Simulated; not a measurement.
NiC$_{64}$ (charge +2): geometry relaxation (part 1 of 3)

- system: NiC$_{64}$ (defect cell, 65 atoms in the cell, total charge +2)
- method: DFT, PBEsol, PAW, plane waves

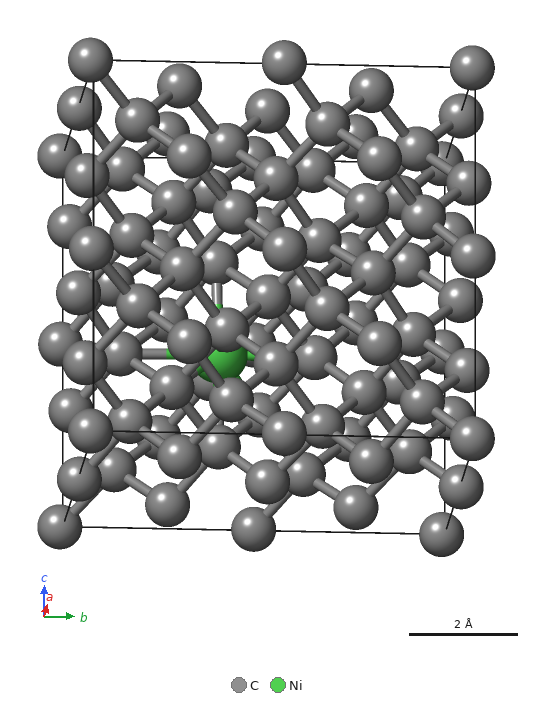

*The starting structure (ball-and-stick view of the cell of the calculation, seen at an oblique angle). An atom can appear more than once, as a periodic image.*

Near neighbours in the periodic cell (some may lie outside the picture): C has 4 C at 1.48 to 1.60 Å; C has 4 C at 1.48 to 1.61 Å and 1 Ni at 1.51 to 1.83 Å; Ni has 10 C at 1.51 to 1.83 Å.

Input
```yaml
crystal:
  lattice:
    - [7.107606, 0.000000, 0.000000]
    - [0.000000, 7.107606, 0.000000]
    - [0.000000, 0.000000, 7.107606]
  atoms:
    - { symbol: C, position: [0.999983, 0.991995, 0.999333] }
    - { symbol: C, position: [0.997294, 0.994463, 0.492656] }
    - { symbol: C, position: [0.001028, 0.499574, 0.003011] }
    - { symbol: C, position: [0.997329, 0.500997, 0.500824] }
    - { symbol: C, position: [0.500112, 0.002992, 0.998967] }
    - { symbol: C, position: [0.499163, 0.000968, 0.501645] }
    - { symbol: C, position: [0.500904, 0.495865, 0.001625] }
    - { symbol: C, position: [0.505290, 0.497732, 0.499565] }
    - { symbol: C, position: [0.124017, 0.124255, 0.123941] }
    - { symbol: C, position: [0.127002, 0.119317, 0.623361] }
    - { symbol: C, position: [0.123292, 0.619924, 0.121847] }
    - { symbol: C, position: [0.124463, 0.627224, 0.621168] }
    - { symbol: C, position: [0.625136, 0.125201, 0.124766] }
    - { symbol: C, position: [0.623165, 0.130382, 0.627145] }
    - { symbol: C, position: [0.628651, 0.629753, 0.121256] }
    - { symbol: C, position: [0.624043, 0.621145, 0.623519] }
    - { symbol: C, position: [0.254010, 0.253900, 0.998851] }
    - { symbol: C, position: [0.251727, 0.249597, 0.497559] }
    - { symbol: C, position: [0.251176, 0.747266, 0.002276] }
    - { symbol: C, position: [0.249075, 0.746921, 0.500818] }
    - { symbol: C, position: [0.752225, 0.245366, 0.999204] }
    - { symbol: C, position: [0.752284, 0.252142, 0.506155] }
    - { symbol: C, position: [0.748296, 0.747777, 0.998139] }
    - { symbol: C, position: [0.750781, 0.752570, 0.505734] }
    - { symbol: C, position: [0.377469, 0.376950, 0.125304] }
    - { symbol: C, position: [0.372211, 0.371789, 0.622396] }
    - { symbol: C, position: [0.378984, 0.877643, 0.122296] }
    - { symbol: C, position: [0.372452, 0.874124, 0.627728] }
    - { symbol: C, position: [0.875767, 0.371136, 0.123439] }
    - { symbol: C, position: [0.877673, 0.381183, 0.629475] }
    - { symbol: C, position: [0.876257, 0.871085, 0.127911] }
    - { symbol: C, position: [0.874203, 0.874146, 0.627198] }
    - { symbol: C, position: [0.248174, 0.001176, 0.248465] }
    - { symbol: C, position: [0.243823, 0.998259, 0.746148] }
    - { symbol: C, position: [0.251764, 0.493661, 0.246515] }
    - { symbol: C, position: [0.248803, 0.502147, 0.749037] }
    - { symbol: C, position: [0.747977, 0.998335, 0.248648] }
    - { symbol: C, position: [0.752031, 0.002857, 0.752529] }
    - { symbol: C, position: [0.748221, 0.498534, 0.255551] }
    - { symbol: C, position: [0.753142, 0.497802, 0.754672] }
    - { symbol: C, position: [0.373447, 0.120980, 0.372040] }
    - { symbol: C, position: [0.371184, 0.126715, 0.870945] }
    - { symbol: C, position: [0.373186, 0.630054, 0.372376] }
    - { symbol: C, position: [0.379611, 0.625004, 0.875678] }
    - { symbol: C, position: [0.869910, 0.128620, 0.373423] }
    - { symbol: C, position: [0.877285, 0.125238, 0.871967] }
    - { symbol: C, position: [0.873183, 0.622059, 0.375405] }
    - { symbol: C, position: [0.872460, 0.623723, 0.872838] }
    - { symbol: C, position: [0.000516, 0.251251, 0.245665] }
    - { symbol: C, position: [0.994119, 0.251054, 0.747630] }
    - { symbol: C, position: [0.998985, 0.749207, 0.251200] }
    - { symbol: C, position: [0.003668, 0.748638, 0.748370] }
    - { symbol: C, position: [0.499064, 0.245424, 0.251506] }
    - { symbol: C, position: [0.499535, 0.250364, 0.750907] }
    - { symbol: C, position: [0.499368, 0.748981, 0.248545] }
    - { symbol: C, position: [0.498728, 0.755168, 0.752805] }
    - { symbol: C, position: [0.132046, 0.376154, 0.372632] }
    - { symbol: C, position: [0.123854, 0.374965, 0.881430] }
    - { symbol: C, position: [0.127589, 0.869936, 0.374773] }
    - { symbol: C, position: [0.122923, 0.874365, 0.873569] }
    - { symbol: C, position: [0.624501, 0.379506, 0.377341] }
    - { symbol: C, position: [0.625499, 0.378733, 0.874559] }
    - { symbol: C, position: [0.624346, 0.868152, 0.375159] }
    - { symbol: C, position: [0.619569, 0.876922, 0.876943] }
    - { symbol: Ni, position: [0.373185, 0.378053, 0.376409] }
  symmetry: { detect: false }
kpoints:
  mp_grid: { grid: [1, 1, 1], shift: [0.25, 0.25, 0.25] }
hamiltonian:
  xc: pbesol
total_charge: 2
scf:
  occupations: { method: fermi_dirac, width: 0.01 }
relax:
  f_tol: 0.03
  max_steps: 80
  escape_saddle: false
  adjacent_minimum: "off"
output:
  forces: true
  eigenvalues: true
  populations: true
  charged_corrections: { epsilon: 5.7 }
```

Hardware: 1 × NVIDIA H100 80GB HBM3, 4 threads of AMD EPYC, 65 GiB of memory available, shared host.

Command:
```bash
dft run in.yaml --threads 4 --pin off --max-ram 61750MiB --runs-dir r --events-out ev --progress --plain --backend cuda --devices 0, --max-vram 37GiB
```

Output
```
Pseudopotentials: kind: paw
Functional definition: PBEsol
  exchange = pbesol_x
  correlation = pbesol_c
Crystal: 65 atoms, lattice volume = 359.062 Å³
Basis set: ecut = 420 eV, 7075 PW (Γ), exchange–correlation on 96×96×96 points (8 copies of the dense FFT grid, shifted against one another)
Bands: 201, of which v1, the nominal top of the filled ones, is band 136 counted from 1 (135 counted from 0)
Symmetry: 1 space group operations
k-points: 1
Non-local potential: C, projectors of the file, l = 0: 2, l = 1: 2, l = 2: 1
Non-local potential: Ni, projectors of the file, l = 0: 3, l = 1: 2, l = 2: 3, l = 3: 1
PAW form: soft (Blöchl's): semilocal exchange-correlation on the pseudo side does not see the compensation charge
PAW frozen core: C, regenerated for the run's functional, and the local potential with it (the file was generated under x = pbe(κ = 0.804, μ = 0.2195149727645171), c = pbe(β = 0.06672455060314922))
PAW frozen core: Ni, regenerated for the run's functional, and the local potential with it (the file was generated under x = pbe(κ = 0.804, μ = 0.2195149727645171), c = pbe(β = 0.06672455060314922))
PAW one-centre angular grid: C, 110 points (default); XC on 64 Gauss nodes
PAW one-centre angular grid: Ni, 590 points (default); XC on 64 Gauss nodes
Initial density: superposition of atomic densities (neutral atoms scaled as one to the charged cell's electrons: chi_scale 0, normalization atom), corrected by the library's trained network
Initial wavefunctions: pseudopotential atomic-orbital guess
Functional: x = pbesol(κ = 0.804, μ = 0.12345679012345678), c = pbesol(β = 0.046)
SCF iter   1: F=—  HF=-21600.058588 eV  |F-HF|=—  |Δ(HF+E_count)|=         —  Δρ=8.47e-2  dr2=2.46e1  ethr=1.77e-3  ⟨swp⟩=6.0  Hψ=799  notcnv=0  defer=54
preconditioner: auto → Resta (q_TF=auto, 2.605 Å⁻¹)  ε∞=4.5  [insulator: Δε(μ)=0.079 eV  Ē_g=16.990 eV  σ=0.010 eV  W_gap=0.96  n_scr=92 (ndim 8)  ℏωp=31.8 eV  f_vac=0.000  D(μ)=7.40/eV (n_scr^D=32)  ε∞_Penn≈4.5]
SCF iter   2: F=—  HF=-21603.640066 eV  |F-HF|=—  |Δ(HF+E_count)|=    3.58e0  Δρ=1.47e-1  dr2=5.74e1  ethr=1.77e-3  ⟨swp⟩=3.0  Hψ=394  notcnv=0  defer=55  recentre
SCF iter   3: F=—  HF=-21596.759648 eV  |F-HF|=—  |Δ(HF+E_count)|=    6.88e0  Δρ=1.48e-2  dr2=7.90e-1  ethr=1.77e-3  ⟨swp⟩=3.0  Hψ=380  notcnv=0  defer=55
SCF iter   4: F=—  HF=-21596.642332 eV  |F-HF|=—  |Δ(HF+E_count)|=   1.17e-1  Δρ=1.30e-2  dr2=2.26e-1  ethr=2.90e-4  ⟨swp⟩=2.0  Hψ=244  notcnv=0  defer=55
SCF iter   5: F=—  HF=-21596.640082 eV  |F-HF|=—  |Δ(HF+E_count)|=   2.25e-3  Δρ=1.38e-2  dr2=1.77e-1  ethr=8.32e-5  ⟨swp⟩=2.0  Hψ=377  notcnv=0  defer=55
SCF iter   6: F=—  HF=-21596.622333 eV  |F-HF|=—  |Δ(HF+E_count)|=   1.77e-2  Δρ=2.84e-3  dr2=1.31e-2  ethr=6.51e-5  ⟨swp⟩=2.0  Hψ=155  notcnv=0  defer=55
SCF iter   7: F=—  HF=-21596.631521 eV  |F-HF|=—  |Δ(HF+E_count)|=   9.19e-3  Δρ=7.65e-3  dr2=1.32e-1  ethr=4.80e-6  ⟨swp⟩=3.0  Hψ=301  notcnv=0  defer=55
SCF iter   8: F=—  HF=-21596.667095 eV  |F-HF|=—  |Δ(HF+E_count)|=   3.56e-2  Δρ=1.46e-2  dr2=5.68e-1  ethr=4.80e-6  ⟨swp⟩=3.0  Hψ=318  notcnv=0  defer=55  recentre
SCF iter   9: F=—  HF=-21596.625885 eV  |F-HF|=—  |Δ(HF+E_count)|=   4.12e-2  Δρ=3.49e-3  dr2=1.07e-2  ethr=4.80e-6  ⟨swp⟩=3.0  Hψ=379  notcnv=0  defer=55
SCF iter  10: F=—  HF=-21596.624875 eV  |F-HF|=—  |Δ(HF+E_count)|=   1.01e-3  Δρ=1.09e-3  dr2=2.00e-3  ethr=3.92e-6  ⟨swp⟩=2.0  Hψ=152  notcnv=0  defer=55
SCF iter  11: F=—  HF=-21596.624807 eV  |F-HF|=—  |Δ(HF+E_count)|=   6.79e-5  Δρ=4.68e-4  dr2=2.24e-4  ethr=7.35e-7  ⟨swp⟩=2.0  Hψ=162  notcnv=0  defer=55
SCF iter  12: F=—  HF=-21596.624790 eV  |F-HF|=—  |Δ(HF+E_count)|=   1.72e-5  Δρ=2.03e-4  dr2=3.76e-5  ethr=8.25e-8  ⟨swp⟩=2.0  Hψ=216  notcnv=0  defer=55
SCF iter  13: F=—  HF=-21596.624789 eV  |F-HF|=—  |Δ(HF+E_count)|=   1.05e-6  Δρ=1.52e-4  dr2=2.30e-5  ethr=8.27e-9  ⟨swp⟩=12.0  Hψ=1091  notcnv=0
SCF iter  14: F=-21596.624786 eV  HF=-21596.624787 eV  |F-HF|=1.16e-6  |Δ(HF+E_count)|=   1.98e-6  Δρ=3.88e-5  dr2=1.24e-6  ethr=8.27e-9  ⟨swp⟩=3.0  Hψ=478  notcnv=0
SCF 1 converged in 14 iterations: F = -21596.624786 eV  dr2 = 1.24e-6
  greatest PAW one-centre occupation: 1.008 electrons in one spin orbital (limit 2), on the Ni atom at site 64 (counted from 0), in its partial waves of l = 1
relax step   1: F+E_penalty+E_count = -21596.62478606 eV  Δ(F+E_penalty+E_count) = +0.000e0 eV  max|allowed force component| = 1.173e1 eV/Å  Δτ_max = 0.0000 Å  (14 SCF iters, dr2 threshold 2.25e-5 eV, accepted)
Initial density: handed on by an earlier stage of this run
Initial wavefunctions: those handed on with the density
iter 1 solved again at ethr=1.06e-3 eV; its pass at ethr=3.10e-3 eV (dr2=2.87e0 eV) is discarded
SCF iter   1: F=—  HF=-21604.188384 eV  |F-HF|=—  |Δ(HF+E_count)|=         —  Δρ=2.91e-2  dr2=2.86e0  ethr=1.06e-3  ⟨swp⟩=1.0  Hψ=700  notcnv=0  defer=58
preconditioner: auto → Resta (q_TF=auto, 2.605 Å⁻¹)  ε∞=4.6  [insulator: Δε(μ)=0.029 eV  Ē_g=16.850 eV  σ=0.010 eV  W_gap=0.61  n_scr=92 (ndim 8)  ℏωp=31.8 eV  f_vac=0.000  D(μ)=62.40/eV (n_scr^D=1044)  ε∞_Penn≈4.6]
SCF iter   2: F=—  HF=-21604.002852 eV  |F-HF|=—  |Δ(HF+E_count)|=   1.86e-1  Δρ=2.78e-2  dr2=9.12e-1  ethr=1.05e-3  ⟨swp⟩=2.0  Hψ=166  notcnv=0  defer=58
SCF iter   3: F=—  HF=-21603.888100 eV  |F-HF|=—  |Δ(HF+E_count)|=   1.15e-1  Δρ=2.32e-2  dr2=6.79e-1  ethr=3.35e-4  ⟨swp⟩=2.0  Hψ=375  notcnv=0  defer=58
relax step   2: F+E_penalty+E_count = -21603.80090289 eV  Δ(F+E_penalty+E_count) = -7.176e0 eV  max|allowed force component| = 5.993e0 eV/Å  Δτ_max = 0.1044 Å  (12 SCF iters, dr2 threshold 1.00e-4 eV, accepted)
preconditioner: auto → Resta (q_TF=auto, 2.605 Å⁻¹)  ε∞=4.6  [insulator: Δε(μ)=0.040 eV  Ē_g=16.742 eV  σ=0.010 eV  W_gap=0.76  n_scr=92 (ndim 8)  ℏωp=31.8 eV  f_vac=0.000  D(μ)=41.52/eV (n_scr^D=586)  ε∞_Penn≈4.6]
relax step   3: F+E_penalty+E_count = -21606.30750832 eV  Δ(F+E_penalty+E_count) = -2.507e0 eV  max|allowed force component| = 4.874e-1 eV/Å  Δτ_max = 0.1258 Å  (11 SCF iters, dr2 threshold 1.00e-4 eV, accepted)
preconditioner: auto → Resta (q_TF=auto, 2.605 Å⁻¹)  ε∞=4.6  [insulator: Δε(μ)=0.041 eV  Ē_g=16.734 eV  σ=0.010 eV  W_gap=0.78  n_scr=92 (ndim 8)  ℏωp=31.8 eV  f_vac=0.000  D(μ)=39.87/eV (n_scr^D=514)  ε∞_Penn≈4.6]
relax step   4: F+E_penalty+E_count = -21606.33247532 eV  Δ(F+E_penalty+E_count) = -2.497e-2 eV  max|allowed force component| = 1.170e-1 eV/Å  Δτ_max = 0.0115 Å  (8 SCF iters, dr2 threshold 1.48e-5 eV, accepted)
preconditioner: auto → Resta (q_TF=auto, 2.605 Å⁻¹)  ε∞=4.6  [insulator: Δε(μ)=0.040 eV  Ē_g=16.734 eV  σ=0.010 eV  W_gap=0.77  n_scr=92 (ndim 8)  ℏωp=31.8 eV  f_vac=0.000  D(μ)=41.26/eV (n_scr^D=586)  ε∞_Penn≈4.6]
relax step   5: F+E_penalty+E_count = -21606.33386726 eV  Δ(F+E_penalty+E_count) = -1.392e-3 eV  max|allowed force component| = 6.168e-2 eV/Å  Δτ_max = 0.0026 Å  (8 SCF iters, accepted)
preconditioner: auto → Resta (q_TF=auto, 2.605 Å⁻¹)  ε∞=4.6  [insulator: Δε(μ)=0.056 eV  Ē_g=16.733 eV  σ=0.010 eV  W_gap=0.88  n_scr=92 (ndim 8)  ℏωp=31.8 eV  f_vac=0.000  D(μ)=21.70/eV (n_scr^D=202)  ε∞_Penn≈4.6]
relax step   6: F+E_penalty+E_count = -21606.33353838 eV  Δ(F+E_penalty+E_count) = +3.289e-4 eV  max|allowed force component| = 2.027e-1 eV/Å  Δτ_max = 0.0180 Å  (11 SCF iters, rejected (line search))
preconditioner: auto → Resta (q_TF=auto, 2.605 Å⁻¹)  ε∞=4.6  [insulator: Δε(μ)=0.040 eV  Ē_g=16.733 eV  σ=0.010 eV  W_gap=0.76  n_scr=92 (ndim 8)  ℏωp=31.8 eV  f_vac=0.000  D(μ)=41.48/eV (n_scr^D=586)  ε∞_Penn≈4.6]
relax step   7: F+E_penalty+E_count = -21606.33545919 eV  Δ(F+E_penalty+E_count) = -1.592e-3 eV  max|allowed force component| = 9.619e-2 eV/Å  Δτ_max = 0.0088 Å  (9 SCF iters, accepted)
preconditioner: auto → Resta (q_TF=auto, 2.605 Å⁻¹)  ε∞=4.6  [insulator: Δε(μ)=0.053 eV  Ē_g=16.733 eV  σ=0.010 eV  W_gap=0.87  n_scr=92 (ndim 8)  ℏωp=31.8 eV  f_vac=0.000  D(μ)=24.91/eV (n_scr^D=256)  ε∞_Penn≈4.6]
relax step   8: F+E_penalty+E_count = -21606.33657974 eV  Δ(F+E_penalty+E_count) = -1.121e-3 eV  max|allowed force component| = 1.395e-1 eV/Å  Δτ_max = 0.0100 Å  (8 SCF iters, dr2 threshold 2.57e-6 eV, accepted)
preconditioner: auto → Resta (q_TF=auto, 2.605 Å⁻¹)  ε∞=4.6  [insulator: Δε(μ)=0.065 eV  Ē_g=16.734 eV  σ=0.010 eV  W_gap=0.93  n_scr=92 (ndim 8)  ℏωp=31.8 eV  f_vac=0.000  D(μ)=14.19/eV (n_scr^D=122)  ε∞_Penn≈4.6]
relax step   9: F+E_penalty+E_count = -21606.33836020 eV  Δ(F+E_penalty+E_count) = -1.780e-3 eV  max|allowed force component| = 1.651e-1 eV/Å  Δτ_max = 0.0144 Å  (7 SCF iters, dr2 threshold 1.95e-5 eV, accepted)
preconditioner: auto → Resta (q_TF=auto, 2.605 Å⁻¹)  ε∞=4.6  [insulator: Δε(μ)=0.515 eV  Ē_g=16.757 eV  σ=0.010 eV  W_gap=1.00  n_scr=92 (ndim 8)  ℏωp=31.8 eV  f_vac=0.000  D(μ)=0.00/eV (n_scr^D=0)  ε∞_Penn≈4.6]
relax step  10: F+E_penalty+E_count = -21606.24996135 eV  Δ(F+E_penalty+E_count) = +8.840e-2 eV  max|allowed force component| = 2.445e0 eV/Å  Δτ_max = 0.1958 Å  (6 SCF iters, dr2 threshold 2.72e-5 eV, rejected (line search))
preconditioner: auto → Resta (q_TF=auto, 2.605 Å⁻¹)  ε∞=4.6  [insulator: Δε(μ)=0.109 eV  Ē_g=16.743 eV  σ=0.010 eV  W_gap=0.99  n_scr=92 (ndim 8)  ℏωp=31.8 eV  f_vac=0.000  D(μ)=1.73/eV (n_scr^D=6)  ε∞_Penn≈4.6]
relax step  11: F+E_penalty+E_count = -21606.34314047 eV  Δ(F+E_penalty+E_count) = -4.780e-3 eV  max|allowed force component| = 1.903e-1 eV/Å  Δτ_max = 0.0141 Å  (15 SCF iters, accepted)
preconditioner: auto → Resta (q_TF=auto, 2.605 Å⁻¹)  ε∞=4.6  [insulator: Δε(μ)=0.098 eV  Ē_g=16.735 eV  σ=0.010 eV  W_gap=0.99  n_scr=92 (ndim 8)  ℏωp=31.8 eV  f_vac=0.000  D(μ)=2.94/eV (n_scr^D=6)  ε∞_Penn≈4.6]
relax step  12: F+E_penalty+E_count = -21606.35849522 eV  Δ(F+E_penalty+E_count) = -1.535e-2 eV  max|allowed force component| = 3.665e-1 eV/Å  Δτ_max = 0.0250 Å  (9 SCF iters, dr2 threshold 3.62e-5 eV, accepted)
preconditioner: auto → Resta (q_TF=auto, 2.605 Å⁻¹)  ε∞=4.6  [insulator: Δε(μ)=0.476 eV  Ē_g=16.749 eV  σ=0.010 eV  W_gap=1.00  n_scr=92 (ndim 8)  ℏωp=31.8 eV  f_vac=0.000  D(μ)=0.00/eV (n_scr^D=0)  ε∞_Penn≈4.6]
```

Timing: the PBEsol relaxation behind this (65 atoms in its input) took 67 s of wall time on one NVIDIA H100 GPU, with 4 threads of AMD EPYC 7R13. The machine was shared, and the program was a development build.
